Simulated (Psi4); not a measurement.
# C2H2ClSi (SMILES C#C[SiH]Cl) at UHSE06/6-311+G(d,p)

Aim: the vertical electron affinity of C2H2ClSi at UHSE06/6-311+G**, from 2 runs. 

Program for the calculation: Psi4 1.11.

2 further runs of the same task are left out: 2 set aside as unsound or not needed.

### 1 Starting point

C2H2ClSi has 6 atoms, charge 0, and is taken as a doublet. SMILES: `C#C[SiH]Cl`. Geometry: relaxed at PBE0-D4/def2-TZVP.

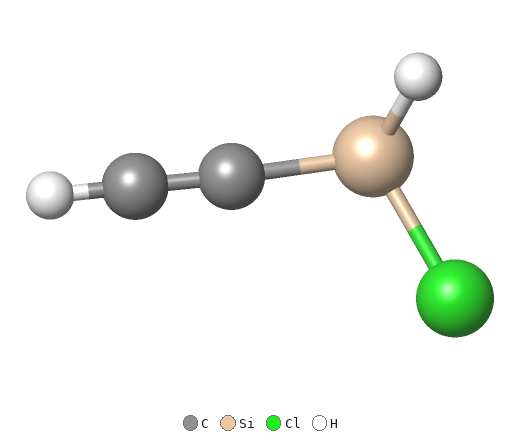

Viewed from a chosen angle; carbon grey, silicon light orange, chlorine green, hydrogen white.

### 2 A single-point energy at UHSE06/6-311+G(d,p)

File c2h2clsi.json:

```json
{
  "schema_name": "qcschema_input",
  "schema_version": 1,
  "molecule": {
    "schema_name": "qcschema_molecule",
    "schema_version": 2,
    "symbols": ["C", "C", "Si", "Cl", "H", "H"],
    "geometry": [1.35077623, 1.21547184, -2.82022727, 0.64023921, 0.32824543, -0.83790456, -0.10601364, -1.1950628, 2.1176271, -3.42758524, -3.16831482, 1.83473509, 1.95170914, 2.0161488, -4.56897982, -0.32975721, 0.68256908, 4.18706617],
    "molecular_charge": 0,
    "molecular_multiplicity": 2,
    "fix_symmetry": "c1",
    "fix_com": true,
    "fix_orientation": true
  },
  "driver": "energy",
  "model": {
    "method": "hse06",
    "basis": "6-311+G**"
  },
  "keywords": {
    "reference": "uks",
    "puream": true,
    "e_convergence": 1e-09,
    "d_convergence": 1e-08,
    "scf_type": "pk",
    "dft_radial_points": 99,
    "dft_spherical_points": 590,
    "maxiter": 200,
    "scf_properties": ["QUADRUPOLE", "LOWDIN_CHARGES", "MAYER_INDICES"]
  }
}
```

Started as:

```sh
$ psi4 --qcschema c2h2clsi.json -n 1 --memory 1600MB
```

stdout:

```text
[...]
  Running in c1 symmetry.
[...]
  Nuclear repulsion =  164.545353986062878
[...]
  Multiplicity = 2
[...]
  Nalpha       = 23
  Nbeta        = 22
[...]
    Number of basis functions: 116
[...]
   @UKS iter   1:  -826.36519658681311   -1.92597e-01   7.02124e-03 DIIS/ADIIS
[...]
   @UKS iter  15:  -826.74851201215972   -5.29781e-11   8.41057e-09 DIIS
[...]
   @S^2 Observed:                7.550533051E-01
[...]
    Orbital Energies [Eh]
    ---------------------
    Alpha Occupied:
       1A   -101.721679     2A    -66.290691     3A    -10.239500
       4A    -10.221871     5A     -9.526276     6A     -7.259246
       7A     -7.253416     8A     -7.252384     9A     -5.368531
      10A     -3.705555    11A     -3.702545    12A     -3.699797
      13A     -0.848766    14A     -0.780604    15A     -0.596858
      16A     -0.538261    17A     -0.431984    18A     -0.405468
      19A     -0.361279    20A     -0.332169    21A     -0.319140
      22A     -0.308732    23A     -0.224151
    Alpha Virtual:
      24A     -0.052716    25A     -0.024475    26A     -0.004876
[...]
  @UKS Final Energy:  -826.74851201215972
   => Energetics <=
    Nuclear Repulsion Energy =            164.5453539860628780
    One-Electron Energy =               -1467.0204043773114790
    Two-Electron Energy =                 522.0627390841126498
    DFT Exchange-Correlation Energy =     -46.3362007050236784
    Empirical Dispersion Energy =           0.0000000000000000
    VV10 Nonlocal Energy =                  0.0000000000000000
    Total Energy =                       -826.7485120121597220
[...]
 Multipole Moments:
 ------------------------------------------------------------------------------------
     Multipole            Electronic (a.u.)      Nuclear  (a.u.)        Total (a.u.)
 ------------------------------------------------------------------------------------
 L = 1.  Multiply by 2.5417464519 to convert [e a0] to [Debye]
 Dipole X            :         46.7493468          -46.1850955            0.5642513
 Dipole Y            :         59.0387355          -58.6312096            0.4075259
 Dipole Z            :        -38.7356601           38.5065713           -0.2290888
 Magnitude           :                                                    0.7327609
 L = 2.  Multiply by 1.3450342976 to convert [e a0^2] to [Debye ang]
 Quadrupole XX       :       -246.8342228          217.2040587          -29.6301641
 Quadrupole XY       :       -201.8076704          201.2098467           -0.5978238
[...]
```

The result, in JSON:

```text
{
 "driver": "energy",
 "model": {
  "method": "hse06",
  "basis": "6-311+G**"
 },
 "success": true,
 "return_result": -826.7485120121597,
 "properties": {
  "calcinfo_nbasis": 116,
  "calcinfo_nmo": 116,
  "calcinfo_nalpha": 23,
  "calcinfo_nbeta": 22,
  "calcinfo_natom": 6,
  "nuclear_repulsion_energy": 164.54535398606288,
  "return_energy": -826.7485120121597,
  "scf_one_electron_energy": -1467.0204043773115,
  "scf_two_electron_energy": 522.0627390841126,
  "scf_xc_energy": -46.33620070502368,
  "scf_dipole_moment": [0.5642513300623264, 0.4075258734820224, -0.22908883687108528],
  "scf_total_energy": -826.7485120121597,
  "scf_iterations": 15
 }
}
```

Run time: 41 s. Hardware: 1 thread of AMD EPYC 9R45 (Zen 5), shared host; peak memory 0.85 GiB.

### 3 The singlet anion: energy and forces at HSE06/6-311+G(d,p)

File job.py:

```python
import psi4

psi4.set_memory('1600 MB')
psi4.set_num_threads(1)
psi4.core.set_output_file('c2h2clsi.out', False)

molecule = psi4.geometry("""
-1 1
C      0.714800     0.643200    -1.492400
C      0.338800     0.173700    -0.443400
Si    -0.056100    -0.632400     1.120600
Cl    -1.813800    -1.676600     0.970900
H      1.032800     1.066900    -2.417800
H     -0.174500     0.361200     2.215700
symmetry c1
no_reorient
no_com
""")

psi4.set_options({
    'basis': '6-311+G**',
    'puream': True,
    'e_convergence': 1e-09,
    'd_convergence': 1e-08,
    'scf_type': 'pk',
    'dft_radial_points': 99,
    'dft_spherical_points': 590,
})

result, w = psi4.gradient('hse06', molecule=molecule, return_wfn=True)
psi4.oeprop(w, 'MAYER_INDICES', 'DIPOLE', 'QUADRUPOLE', title='HSE06')
print('gradient / Eh bohr^-1')
print(result.np.round(6))
print(f'energy = {w.energy():.10f} Eh')
```

Started as:

```sh
$ python job.py
```

c2h2clsi.out:

```text
[...]
  Running in c1 symmetry.
[...]
  Nuclear repulsion =  164.545353785320231
[...]
  Multiplicity = 1
[...]
  Nalpha       = 23
  Nbeta        = 23
[...]
    Number of basis functions: 116
[...]
   @RKS iter   1:  -826.23273741186233   -6.01370e-02   8.40187e-03 DIIS/ADIIS
[...]
   @RKS iter  13:  -826.79699397991340   -2.02363e-11   5.07083e-09 DIIS
[...]
    Orbital Energies [Eh]
    ---------------------
    Doubly Occupied:
       1A   -101.526609     2A    -66.035221     3A    -10.034931
       4A    -10.032527     5A     -9.332330     6A     -7.064614
       7A     -7.059388     8A     -7.058648     9A     -5.115566
      10A     -3.451998    11A     -3.448752    12A     -3.445852
      13A     -0.654292    14A     -0.586504    15A     -0.395777
      16A     -0.336545    17A     -0.229140    18A     -0.200627
      19A     -0.164366    20A     -0.142472    21A     -0.124240
      22A     -0.120148    23A      0.029353
[...]
  @RKS Final Energy:  -826.79699397991340
   => Energetics <=
    Nuclear Repulsion Energy =            164.5453537853202306
    One-Electron Energy =               -1476.3668085551105378
    Two-Electron Energy =                 531.5566851535783144
    DFT Exchange-Correlation Energy =     -46.5322243637013742
    Empirical Dispersion Energy =           0.0000000000000000
    VV10 Nonlocal Energy =                  0.0000000000000000
    Total Energy =                       -826.7969939799133954
[...]
  -Total Gradient:
     Atom            X                  Y                   Z
    ------   -----------------  -----------------  -----------------
       1       -0.009955986820    -0.011411746486     0.027267049221
       2        0.020723055759    -0.007442991251    -0.014077587105
       3       -0.062261611207     0.021367564172    -0.018280751792
       4        0.039135426081     0.009814539893     0.004971325574
       5       -0.000655940622     0.002061134071    -0.001969319172
       6        0.013017282354    -0.014376022716     0.002075184807
[...]
 Multipole Moments:
 ------------------------------------------------------------------------------------
     Multipole            Electronic (a.u.)      Nuclear  (a.u.)        Total (a.u.)
 ------------------------------------------------------------------------------------
 L = 1.  Multiply by 2.5417464519 to convert [e a0] to [Debye]
 Dipole X            :         46.4495682          -46.1850955            0.2644727
 Dipole Y            :         60.2594175          -58.6312097            1.6282078
 Dipole Z            :        -39.9814318           38.5065713           -1.4748605
 Magnitude           :                                                    2.2127404
 L = 2.  Multiply by 1.3450342976 to convert [e a0^2] to [Debye ang]
 Quadrupole XX       :       -255.6535936          217.2040595          -38.4495341
 Quadrupole XY       :       -201.8702390          201.2098471           -0.6603918
[...]
```

Standard output:

```text
gradient / Eh bohr^-1
[[-0.009956 -0.011412  0.027267]
 [ 0.020723 -0.007443 -0.014078]
 [-0.062262  0.021368 -0.018281]
 [ 0.039135  0.009815  0.004971]
 [-0.000656  0.002061 -0.001969]
 [ 0.013017 -0.014376  0.002075]]
energy = -826.7969939799 Eh
```

Run time: 37 s. Hardware: 1 thread of AMD EPYC 9R45 (Zen 5), shared host; peak memory 0.85 GiB.

### 4 Summary of results

At UHSE06/6-311+G**:

| quantity | value |
| --- | --- |
| doublet C2H2ClSi: total energy | -826.74851 Eh |
| doublet C2H2ClSi: dipole moment | 1.86 D |
| doublet C2H2ClSi: HOMO energy (highest over α and β) | -6.10 eV |
| doublet C2H2ClSi: LUMO energy (lowest over α and β) | -3.41 eV |
| doublet C2H2ClSi: ⟨S²⟩ | 0.755 |
| singlet anion: total energy | -826.79699 Eh |
| singlet anion: HOMO energy | 0.80 eV |
| singlet anion: LUMO energy | 3.21 eV |
| singlet anion: HOMO–LUMO gap (to an unbound level, set by the basis) | 2.41 eV |
| singlet anion: largest force on an atom | 3.513 eV/Å |
| vertical electron affinity (to the singlet anion) | 1.319 eV |

What this shows: At fixed nuclei the extra electron is bound by 1.32 eV (127 kJ/mol). The HOMO (singlet anion) lies at positive energy, 0.80 eV; only total energies tell whether the electron is bound.
